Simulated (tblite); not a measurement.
# C6H4F2O: molecular dynamics (part 1 of 2)

System: C6H4F2O (2,3-difluorophenol), SMILES Oc1cccc(F)c1F.
Method: GFN2-xTB Langevin dynamics, gas phase (tblite 0.8.0).

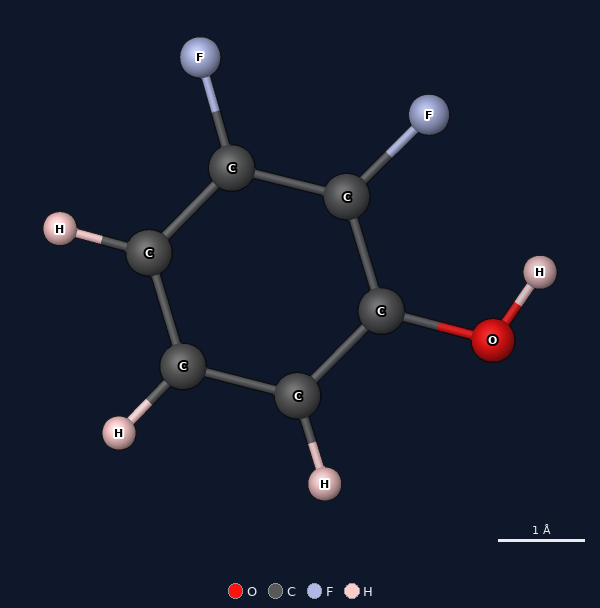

**Figure 1.** The starting structure (ball-and-stick view, seen on its broad side). Bond lengths as drawn: C–C 1.38 to 1.40 Å, C–F 1.34 to 1.36 Å, C–H 1.08 Å, C–O 1.35 Å and H–O 0.97 Å.

Key numbers

```json
{"quantity": "outcome", "value": "finished"}
{"quantity": "mean temperature over the second half", "value": "91 K"}
{"quantity": "trajectory", "value": "25 frames kept, 12600 fs"}
{"quantity": "hardware", "value": "1 CPU thread, shared host"}
{"quantity": "wall time", "value": "35 s"}
{"quantity": "peak memory", "value": "0.39 GiB"}
```

Input
```
{"job": {"dt": 1.5, "steps": 8000, "equilibration": 400, "friction": 0.005, "h_mass": 4.0, "temperature": 100, "xc": "GFN2-xTB", "basis": "xTB", "kind": "md"}, "charge": 0, "multiplicity": 1}
O      2.430695    -0.540937    -0.032775
C      1.103856    -0.297208    -0.019579
C      0.201392    -1.356413    -0.043344
C     -1.158782    -1.115344    -0.029681
C     -1.653752     0.177137     0.009239
C     -0.763824     1.235938     0.032531
F     -1.225682     2.496412     0.069502
C      0.601456     1.003867     0.017962
F      1.489857     2.029129     0.040137
H      2.919441     0.294133    -0.014662
H      0.595113    -2.358789    -0.072216
H     -1.845649    -1.946329    -0.049644
H     -2.711675     0.380349     0.021616
```

The first line tells a small driver script what to run in tblite; the rest is the geometry in Å.

Run as:
```bash
OMP_NUM_THREADS=1 python <driver script> task.json out
```

Log
```
t/fs     T/K   E - E0/eV
     0.0    106.2    -0.0000
   525.0     66.8     0.1102
  1050.0     75.5     0.1168
  1575.0     90.5     0.1149
  2100.0     73.0     0.1121
  2625.0    115.2     0.1406
  3150.0    114.1     0.1660
  3675.0    123.0     0.1957
  4200.0    118.3     0.0683
  4725.0     75.9     0.1544
  5250.0     87.4     0.0765
  5775.0     96.6     0.2156
  6300.0     81.5     0.1902
  6825.0     84.8     0.2335
  7350.0     65.2     0.1213
  7875.0     86.7     0.1299
  8400.0     80.8     0.1673
  8925.0    111.1     0.1348
  9450.0     78.4     0.1228
  9975.0     68.6     0.1491
 10500.0    102.0     0.2115
 11025.0    105.3     0.1845
 11550.0     86.3     0.1469
 12075.0     86.2     0.1420
 12600.0    142.4     0.1007
```

Trajectory as extended XYZ (Å, eV, eV/Å), 25 frames, from step=0 to step=8400
```
13
Properties=species:S:1:pos:R:3:forces:R:3 step=0 time_fs=0.0 energy=-772.89108 temperature=106.2
O     2.4307   -0.5409   -0.0328    0.0010   0.0020  -0.0020
C     1.1039   -0.2972   -0.0196    0.0000   0.0020   0.0010
C     0.2014   -1.3564   -0.0433    0.0010  -0.0010  -0.0010
C    -1.1588   -1.1153   -0.0297    0.0000   0.0000   0.0020
C    -1.6538    0.1771    0.0092   -0.0010  -0.0010  -0.0030
C    -0.7638    1.2359    0.0325   -0.0020   0.0000   0.0010
F    -1.2257    2.4964    0.0695    0.0040   0.0010   0.0000
C     0.6015    1.0039    0.0180   -0.0030   0.0010   0.0010
F     1.4899    2.0291    0.0401    0.0000  -0.0020   0.0000
H     2.9194    0.2941   -0.0147    0.0010   0.0010   0.0010
H     0.5951   -2.3588   -0.0722   -0.0010  -0.0020  -0.0020
H    -1.8456   -1.9463   -0.0496    0.0000   0.0010   0.0030
H    -2.7117    0.3803    0.0216    0.0010  -0.0010  -0.0020
13
Properties=species:S:1:pos:R:3:forces:R:3 step=350 time_fs=525.0 energy=-772.78091 temperature=66.8
O     2.3588   -0.2009   -0.8511    0.4600   0.4820  -0.0300
C     1.0827   -0.0644   -0.4628   -0.1280   0.3080  -0.1170
C     0.3866   -1.1912   -0.0917    0.2590  -0.7180  -0.1120
C    -0.9396   -1.1519    0.2202   -0.7260  -0.0090   0.1280
C    -1.6343    0.0322    0.1813   -0.5230   0.9190  -0.4060
C    -0.9783    1.1908   -0.2014    0.5800  -0.7190   0.1530
F    -1.6187    2.3459   -0.3328   -0.3230   0.3790   0.0430
C     0.3790    1.1336   -0.4817   -0.1450   0.2250  -0.1380
F     1.0002    2.2547   -0.8943    0.4270   0.3520  -0.1080
H     2.7373    0.6697   -1.0630   -0.0640  -0.1830   0.0000
H     0.9058   -2.1207   -0.1625    0.2350  -0.4020   0.1620
H    -1.4887   -2.0398    0.4514   -0.0020  -0.3740   0.1320
H    -2.7025    0.1213    0.2893   -0.0500  -0.2590   0.2930
13
Properties=species:S:1:pos:R:3:forces:R:3 step=700 time_fs=1050.0 energy=-772.77426 temperature=75.5
O     1.5737   -0.2551   -1.2625   -0.1880  -0.4390  -0.0770
C     0.2716   -0.0967   -0.9257    0.7470   1.8680   0.0110
C    -0.5558   -1.1610   -0.7460   -0.6740  -1.2130   0.0850
C    -1.8849   -1.0205   -0.4014   -0.7270   0.3360   0.5740
C    -2.4297    0.2484   -0.1723    0.4500  -0.2530  -0.3400
C    -1.6017    1.3465   -0.3629    1.0890  -0.5830   0.0480
F    -2.0016    2.5845   -0.1370   -0.6890   0.7590   0.1580
C    -0.2518    1.1906   -0.6911   -0.1390  -0.4770  -0.2230
F     0.5887    2.2588   -0.8240   -0.3690  -0.2960   0.0020
H     1.9760    0.5794   -1.5259   -0.0240   0.2130   0.1330
H    -0.1369   -2.1389   -0.8715    0.0840  -0.3000  -0.1030
H    -2.5091   -1.9053   -0.2221    0.3760   0.4810  -0.2100
H    -3.4529    0.4110    0.1285    0.0650  -0.0950  -0.0590
13
Properties=species:S:1:pos:R:3:forces:R:3 step=1050 time_fs=1575.0 energy=-772.77616 temperature=90.5
O     1.1861   -0.0782   -1.8074   -0.1990  -0.1750  -0.1750
C    -0.0010    0.0642   -1.1868   -0.6360  -0.0810   0.6060
C    -0.9304   -0.9841   -1.1149    0.1110   1.3530   0.3160
C    -2.1495   -0.7989   -0.4815    0.4000   0.5650   0.1570
C    -2.4673    0.3870    0.1538    1.0290   0.1740  -0.2890
C    -1.5232    1.4149    0.1276   -0.9450  -0.6180   0.1960
F    -1.7971    2.5502    0.7514   -0.1800   0.7730   0.3410
C    -0.3397    1.2629   -0.5236    0.8080  -0.7000  -1.1700
F     0.5184    2.2841   -0.7128    0.3290   0.4500   0.2550
H     1.6368    0.7733   -1.8873   -0.0070   0.0510   0.1290
H    -0.6943   -1.8808   -1.5975    0.2370  -1.0560  -0.5040
H    -2.8662   -1.5745   -0.4512   -0.4300  -0.7010  -0.0980
H    -3.3814    0.5620    0.6622   -0.5160  -0.0330   0.2380
13
Properties=species:S:1:pos:R:3:forces:R:3 step=1400 time_fs=2100.0 energy=-772.77902 temperature=73.0
O     0.4321   -0.2790   -1.4955    0.0290  -0.8950  -0.1460
C    -0.6749   -0.0327   -0.7917   -0.9000   0.5470  -0.4320
C    -1.7871   -0.8585   -0.9033   -0.2890  -0.1520   0.2370
C    -2.9990   -0.5199   -0.3261   -0.1830   0.1580   0.2560
C    -3.1249    0.6751    0.3756    0.1550  -0.1220  -0.0850
C    -2.0275    1.5144    0.5095   -0.3170  -0.7200  -0.3280
F    -2.0832    2.6368    1.2083   -0.2470   0.5780   0.2800
C    -0.8581    1.1743   -0.1257    1.1060   0.3800   0.1220
F     0.2137    2.0371   -0.1045   -0.2790  -0.2730   0.0630
H     1.0464    0.4385   -1.3920    0.5750   0.5880   0.1050
H    -1.6777   -1.7574   -1.4651    0.0260  -0.4200  -0.1980
H    -3.8772   -1.1742   -0.3940    0.5870   0.3130  -0.1180
H    -4.0615    0.9819    0.7883   -0.2620   0.0190   0.2440
13
Properties=species:S:1:pos:R:3:forces:R:3 step=1750 time_fs=2625.0 energy=-772.75047 temperature=115.2
O     0.2697   -0.4727   -1.3969   -0.8770   0.0470   0.0800
C    -0.8436   -0.1100   -0.6905   -0.1890  -1.3600  -0.7770
C    -1.9866   -0.9361   -0.6633    0.2880   0.1170   0.0280
C    -3.0744   -0.6482    0.1469    0.6440   0.8010   0.1100
C    -3.0637    0.5133    0.9341   -0.0040   0.1430   0.0650
C    -1.9734    1.3609    0.8258    0.0380   0.0740  -0.1680
F    -1.9009    2.5304    1.4867   -0.3360  -0.0800   0.1630
C    -0.8955    1.0683   -0.0048   -0.5600   0.4040   0.6700
F     0.1045    1.9460   -0.1440    0.5900   0.4050   0.0490
H     0.8422    0.2973   -1.4521    0.3130   0.1080   0.0020
H    -1.9778   -1.7867   -1.3278   -0.0240  -0.1020   0.2110
H    -3.9202   -1.3020    0.1598   -0.2070  -0.1380   0.0160
H    -3.8661    0.8271    1.6130    0.3230  -0.4190  -0.4500
13
Properties=species:S:1:pos:R:3:forces:R:3 step=2100 time_fs=3150.0 energy=-772.72510 temperature=114.1
O     0.4904   -0.1316   -1.3741   -0.1270  -0.1740  -0.0200
C    -0.7255   -0.0750   -0.7856    0.8080   1.6530   0.3920
C    -1.6734   -0.9723   -1.1400   -0.8790  -1.4540  -0.1900
C    -2.9407   -0.9790   -0.5984    0.6640   1.8350   1.2580
C    -3.2989    0.0349    0.3196   -0.1280  -0.8550  -0.2170
C    -2.3625    0.9812    0.6796    0.7990  -0.0220  -0.7580
F    -2.6634    1.9944    1.5006   -0.1310  -0.0410   0.1540
C    -1.0827    0.9420    0.1067   -0.6120  -0.2560  -0.0210
F    -0.1803    1.9009    0.3597    0.3730   0.3660   0.2420
H     0.9831    0.6723   -1.1985    0.2320   0.2530   0.1780
H    -1.3322   -1.7360   -1.8055   -0.1690  -0.3670  -0.3670
H    -3.5936   -1.7507   -0.8412   -1.0500  -0.8530  -0.3460
H    -4.2704    0.0710    0.8081    0.2210  -0.0850  -0.3050
13
Properties=species:S:1:pos:R:3:forces:R:3 step=2450 time_fs=3675.0 energy=-772.69533 temperature=123.0
O     0.2856    0.6262   -1.6571   -0.1870  -0.8410  -0.8280
C    -0.9101    0.4963   -1.0483    0.2300  -0.3510  -0.3660
C    -1.7716   -0.5362   -1.4893    1.0090   1.0620   0.4660
C    -2.9798   -0.6571   -0.8667   -0.4000  -1.4280  -0.1700
C    -3.3426    0.1158    0.2016   -0.4620   0.7410   0.8400
C    -2.5225    1.1465    0.5914    0.8880   0.3240   0.3900
F    -2.8748    1.9023    1.6574    0.0780  -0.0910  -0.2780
C    -1.2628    1.3330    0.0033   -1.4970  -0.4960  -0.0650
F    -0.4498    2.3057    0.4217    0.4980   0.3000   0.0560
H     0.9022    1.1710   -1.1900    0.3590   0.7100   0.5760
H    -1.4143   -1.2338   -2.2290   -0.0980   0.2370  -0.0890
H    -3.5789   -1.5111   -1.1434   -0.2980   0.0880  -0.0270
H    -4.2174   -0.0015    0.8307   -0.1200  -0.2540  -0.5040
13
Properties=species:S:1:pos:R:3:forces:R:3 step=2800 time_fs=4200.0 energy=-772.82282 temperature=118.3
O     0.1182    0.9324   -1.6061    0.7820   0.3660  -0.0630
C    -1.1078    0.7844   -1.0989   -0.5350  -0.1440   0.3870
C    -2.0729    0.0319   -1.7696    0.9760   0.2140  -0.3920
C    -3.3224   -0.1201   -1.2435   -0.5960  -0.2680  -0.2250
C    -3.6995    0.4406   -0.0394   -0.4860   0.1710   0.5830
C    -2.7593    1.1694    0.6610    0.8920  -0.1680  -0.5880
F    -3.0277    1.6955    1.8554   -0.1780   0.1490   0.2620
C    -1.4661    1.3234    0.1311   -0.9820  -0.2840   0.0800
F    -0.5261    1.9837    0.8143    0.5210   0.5000   0.4330
H     0.6736    1.5181   -1.0466   -0.4020  -0.3720  -0.2230
H    -1.7542   -0.4018   -2.7094   -0.2730  -0.0220   0.1020
H    -4.0256   -0.6965   -1.8136   -0.2770  -0.1320   0.0030
H    -4.7015    0.3288    0.3949    0.5580  -0.0100  -0.3610
13
Properties=species:S:1:pos:R:3:forces:R:3 step=3150 time_fs=4725.0 energy=-772.73666 temperature=75.9
O     0.3290    0.6874   -1.3486    0.3070   0.1170  -0.2140
C    -0.9566    0.5790   -1.0205   -1.0910   0.6440   1.4560
C    -1.8475   -0.2436   -1.6801   -0.0990  -0.2120  -0.2240
C    -3.1877   -0.2622   -1.3285    0.2470   0.0970   0.2030
C    -3.6609    0.4950   -0.2644   -0.3130  -0.0650  -0.3570
C    -2.7966    1.2434    0.5030    1.4030   0.5110  -0.9050
F    -3.2045    2.0294    1.5029   -0.2380  -0.1120   0.1540
C    -1.4644    1.3341    0.0818    0.0310  -0.7500  -0.3750
F    -0.5583    2.1103    0.7329   -0.1050   0.0390   0.0290
H     0.6763    1.4062   -0.8055    0.4480   0.0060   0.0060
H    -1.4722   -0.8423   -2.4948   -0.0600  -0.0030  -0.0300
H    -3.8428   -0.8899   -1.9081   -0.1980   0.0880   0.0760
H    -4.7078    0.6178   -0.0785   -0.3320  -0.3610   0.1800
13
Properties=species:S:1:pos:R:3:forces:R:3 step=3500 time_fs=5250.0 energy=-772.81456 temperature=87.4
O     0.5417    1.0246   -0.4714    0.8450   0.0170   0.0170
C    -0.7869    0.9709   -0.4695   -0.6910   0.1120  -0.0800
C    -1.4528    0.0538   -1.2809   -0.4960   0.0970   0.0580
C    -2.8413    0.0192   -1.2836    0.3200   0.3030   0.4250
C    -3.5875    0.8731   -0.4984   -0.5580   0.2580   0.6730
C    -2.9223    1.7440    0.3548    0.4410  -0.0800  -0.4270
F    -3.5997    2.5199    1.1928   -0.4290   0.3780   0.2880
C    -1.5359    1.8386    0.3368   -0.3360  -0.5070  -0.2170
F    -0.8755    2.7154    1.1307    0.0400  -0.0260   0.0130
H     0.8411    1.6912    0.1646    0.0660   0.0000  -0.0300
H    -0.8920   -0.6191   -1.9076    0.0970   0.0420   0.0920
H    -3.3847   -0.7061   -1.8274   -0.1350  -0.5260  -0.6900
H    -4.6906    0.8537   -0.4538    0.8380  -0.0670  -0.1220
13
Properties=species:S:1:pos:R:3:forces:R:3 step=3850 time_fs=5775.0 energy=-772.67545 temperature=96.6
O     0.4459    1.5282   -0.6407   -0.4200   0.2860   0.9480
C    -0.8786    1.2547   -0.5029   -0.4020   0.8500   0.3930
C    -1.4563    0.4074   -1.4327   -0.3520  -0.1830  -0.0120
C    -2.7903    0.0565   -1.3774    0.1190   0.3000   0.5990
C    -3.6260    0.5870   -0.3600    1.2400  -0.9640  -1.6150
C    -3.1066    1.4844    0.5145    1.6030   0.8670   1.0390
F    -3.8950    1.9617    1.5209    0.5520  -0.0790  -0.5770
C    -1.7189    1.8486    0.4628   -0.9490  -0.8110  -0.5040
F    -1.1934    2.7176    1.3487    0.0420   0.0360   0.0890
H     0.7132    2.0462    0.1431    0.1100  -0.0930  -0.4150
H    -0.7880    0.0250   -2.1788    0.0020  -0.2110  -0.2170
H    -3.0849   -0.6735   -2.1184   -0.5520   0.1700   0.2620
H    -4.6127    0.2451   -0.2485   -0.9940  -0.1680   0.0120
13
Properties=species:S:1:pos:R:3:forces:R:3 step=4200 time_fs=6300.0 energy=-772.70092 temperature=81.5
O     0.3627    0.5028   -0.2586   -0.1550   0.8550   0.7990
C    -0.9822    0.3826   -0.2842   -0.9170  -0.8820  -0.8950
C    -1.5809   -0.5123   -1.2298    1.1950   0.5420   0.7300
C    -2.9305   -0.7111   -1.3422   -0.2610   0.9040   1.1460
C    -3.8038   -0.0026   -0.4969    0.5730  -0.5490   0.0840
C    -3.2267    0.7993    0.4870   -1.0820   0.4090  -0.8070
F    -3.9981    1.5527    1.2911   -0.3040  -0.2600   0.1530
C    -1.8762    1.0557    0.5488    1.0990  -0.4220   0.1430
F    -1.3824    1.8392    1.5471   -0.0060   0.0450  -0.2520
H     0.6205    1.1889    0.4145   -0.2650  -0.7600  -0.6680
H    -0.8931   -1.0922   -1.8169    0.1140   0.0170  -0.2170
H    -3.3059   -1.4173   -2.0396   -0.2440  -0.2720  -0.4050
H    -4.8676   -0.2094   -0.5540    0.2530   0.3720   0.1880
```

Hardware: one thread of Arm Neoverse V2. The machine was shared with other jobs.
